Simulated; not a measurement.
# States layer by layer in four layers of honeycomb AlN

The density of states of four layers of honeycomb AlN, projected onto the atoms of each layer (PBE-D3(BJ), 18 × 18 k-points in the plane). Symbols along the top name the layers, the dashed line is the valence edge. The brightest or darkest 1 % of values share one colour.

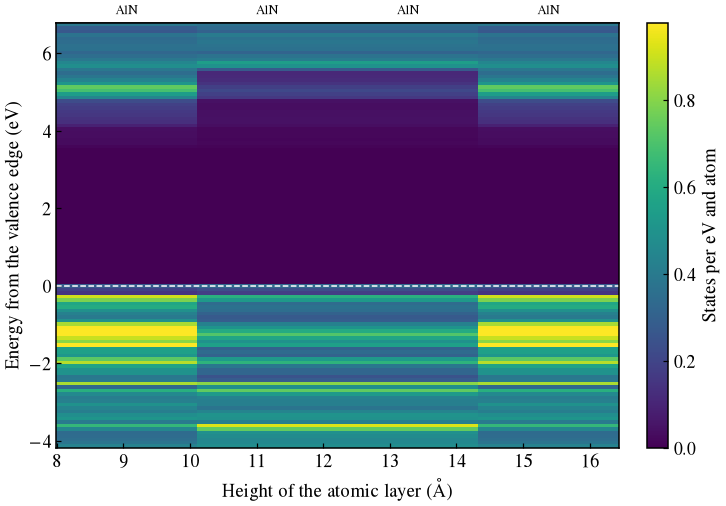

On this mesh of k-points the gap is 3.53 eV, and no layer has states in it. Whether such a sheet can be made isn't tested here.

Values given without a source come from calculations.

Measured cost: 21 s on 2 threads of Arm Neoverse V2, shared host (SCF, bands and DOS, PBE-D3(BJ), AlN, 8 atoms, k-mesh 18×18×1, cutoff 420 eV).
